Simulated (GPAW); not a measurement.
## free-standing square Fe monolayer, spacing 2.394 A: exchange couplings by hand from total energies

Can a spin model with one coupling foretell the energy of a further order of free-standing square Fe monolayer, spacing 2.394 A?

Program: GPAW 26.7.0. Level of theory: PBE; plane waves with GPAW's PAW setups, scalar-relativistic. Results are calculated unless marked as measured.

### 1. Set-up

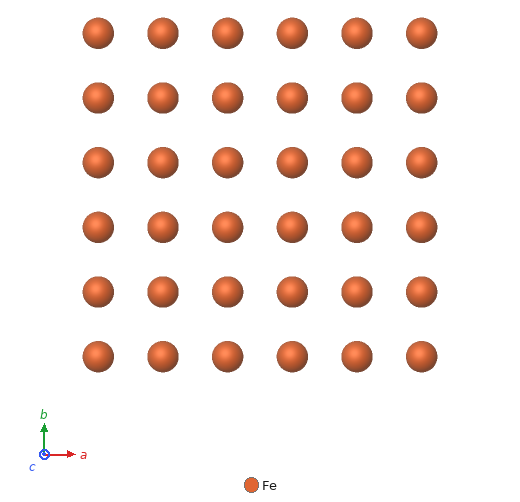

Start, viewed from above; iron orange. 5×5×1 cells are drawn. Some periodic images of atoms are drawn too.

The cell holds 1 atom: 1 Fe. Cell: a = 2.394 Å, b = 2.394 Å, c = 14.000 Å, α = 90.0°, β = 90.0°, γ = 90.0°. model lattice. Vacuum lies along c.

### 2. The parallel order

All energies count from this run.

order1.py reads:

```python
import json
import numpy as np
from ase import Atoms
from ase.parallel import paropen, parprint
from gpaw import GPAW

atoms = Atoms(['Fe'],
    cell=[[2.394, 0.0, 0.0],
         [0.0, 2.394, 0.0],
         [0.0, 0.0, 14.0]],
    scaled_positions=[[0.0, 0.0, 0.5]],
    pbc=True,
    magmoms=[2.8])
atoms.calc = GPAW(mode={'name': 'pw', 'ecut': 550},
    xc='PBE',
    kpts={'size': (12, 12, 1), 'gamma': True},
    occupations={'name': 'methfessel-paxton', 'width': 0.1},
    convergence={'density': 1e-05, 'energy': 1e-05},
    maxiter=200,
    symmetry={'tolerance': 1e-4},
    txt='order1.txt')
e = atoms.get_potential_energy(force_consistent=True)
res = {'free_energy': e, 'energy_sigma0': atoms.get_potential_energy(), 'fermi_energy': atoms.calc.get_fermi_level()}
res['moments'] = atoms.get_magnetic_moments().tolist()
res['total'] = atoms.get_magnetic_moment()
parprint('site moments (muB):', np.round(res['moments'], 3))
parprint(f"total moment: {res['total']:.3f} muB")
parprint(f'free energy: {e:.6f} eV')
atoms.calc.write('order1.gpw')
with paropen('results.json', 'w') as f:
    json.dump(res, f)
```

Launch:

```bash
$ OMP_NUM_THREADS=1 python3 order1.py > order1.log
```

Numbers of over 12 decimals in the logs are rounded to 6 here.

The log of the run:

```text
site moments (muB): [2.739]
total moment: 2.838 muB
free energy: -7.151126 eV

--- order1.txt ---
Input parameters:
  mode=PW(ecut=550),
  convergence={'density': 1e-05, 'energy': 1e-05},
  kpts=MonkhorstPack(size=(12, 12, 1), gamma=True),
  maxiter=200,
  occupations=Occupations(name='methfessel-paxton', width=0.1),
  symmetry=Symmetry(tolerance=0.0001),
  xc=XC(name='PBE')

Diagonalizing LCAO Hamiltonian
[...]
|          3 |        -3.376 |     1.000 |        -1.847 |     0.000 |
|          4 |        -3.376 |     1.000 |        -0.598 |     0.000 |
|          5 |        -2.784 |     1.000 |        -0.598 |     0.000 |
|          6 |        -2.163 |     0.082 |         0.482 |     0.000 |
|          7 |         1.748 |     0.000 |         1.811 |     0.000 |
|          8 |         2.793 |     0.000 |         2.736 |     0.000 |

No gap
No difference between direct/indirect transitions


[key lines of the parts left out:]
Free energy:      -7.151126
Converged in 13 steps
dipole moment: (-5.803590, -5.803590, -0.000069)  # |e|*Ang
Fermi level: -2.261
```

Elapsed: 15 s, on 1 MPI rank of Arm Neoverse V2, shared host; peak memory 0.19 GiB.

Spin moment in the augmentation sphere by atom:

```
atom  spin moment in the augmentation sphere (μB)
 Fe1                                         2.74
```

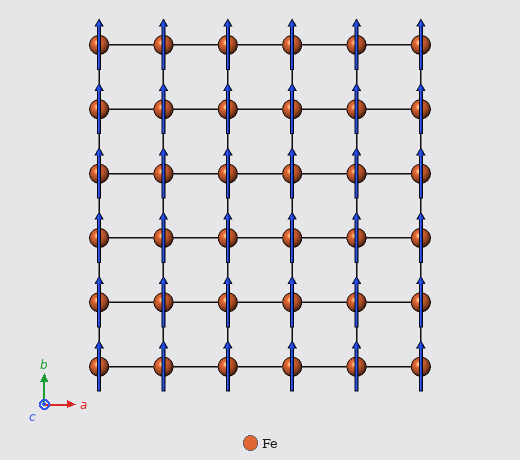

Spin moment in the augmentation sphere as arrows, the longest 2.74 μB. Up and down stand for the sign. Arrows give size and sign along the axis of quantisation, drawn up and down the page. 5×5×1 cells are drawn. Some periodic images of atoms are drawn too.

Numbers from this step:

| Item | Value |
| --- | --- |
| magnetization | 2.838 μB |
| final state | ferromagnetic |

After 13 cycles the largest moment stands at 2.74 μB.

### 3. The orders used for the fit

The other orders were run with the same settings, on meshes that hold the same points. Free energies (smearing 0.1 eV, its entropy term included) are divided by the number of Fe atoms; q is in fractions of the reciprocal vectors of the first run's cell.

```
              order  atoms     mesh  free energy (eV)  eV per Fe  largest moment (μB)
                F +      1  12×12×1           -7.1511    -7.1511                 2.74
AF q=(1/2,1/2,0) +-      2   6×12×1          -13.6870    -6.8435                 2.40
```

### 4. Counting neighbours

With E = −Σ J e_i·e_j over ordered pairs of unit vectors, turning a neighbour from parallel to opposed costs 2J a Fe atom. So an order lies 2 Σ n J over the parallel one, n being the opposed neighbours in each shell.

```
shell  distance (Å)  neighbours  opposed in AF q=(1/2,1/2,0) +-  opposed in AF q=(0,1/2,0) +-
   J1          2.39           4                               4                             2
   J2          3.39           4                               0                             4
```

Only J1 is kept.

### 5. Solving

```
2 × 4 × J1 = +307.61 meV    (AF q=(1/2,1/2,0) +-)
J1 = +38.45 meV
```

### 6. The test

The couplings now give the orders that were left out:

```
2 × 2 × (+38.45) = +153.80 meV    (AF q=(0,1/2,0) +-)
```

The runs themselves:

```
            order  atoms    mesh  free energy (eV)  eV per Fe  largest moment (μB)  over the parallel order (meV)  foretold (meV)
AF q=(0,1/2,0) +-      2  12×6×1          -13.9903    -6.9952                 2.55                        +155.97         +153.80
```

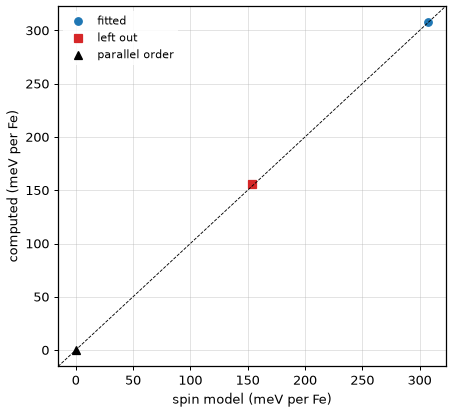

Computed energies of the orders against the model; the dashed line marks agreement.

### 7. Outcome

| Quantity | Value |
| --- | --- |
| J1 (Fe–Fe at 2.39 Å) | 38.5 meV |
| largest miss on the orders left out | 2.2 meV |

What this shows: The model misses the order left out by 2.2 meV, 0.71 % of the span of the orders, so it holds on this test. The first dropped shell that the test feels is J2 at 3.39 Å. The site moments spread by 12 % over the orders, so moments are not rigid and part of the miss lies outside a spin model. In a metal couplings reach far, and the mesh was not tested. The couplings are effective ones: further shells with opposed neighbours are folded into them or show in the miss. No mean-field temperature is given: it needs a model that holds, an unfrustrated order and couplings in all three dimensions. The smearing is not Fermi–Dirac, so its width is no temperature.

[Logs and program files are shortened in this print: banners, set-up blocks, solver, clock and traceback lines can be left out without a mark of their own.]

[Logs are printed without paths, hosts, clocks, repeated set-up lines and the standing remarks that a program may print on its own settings, such as how far it seeks lower states.]

[Hosts, paths, dates, database ids (printed as entryN), source tags and the programs' standing remarks are cut or masked in the printed files.]

[Where a cell is said to come from a database of computed structures, the database is the Materials Project.]
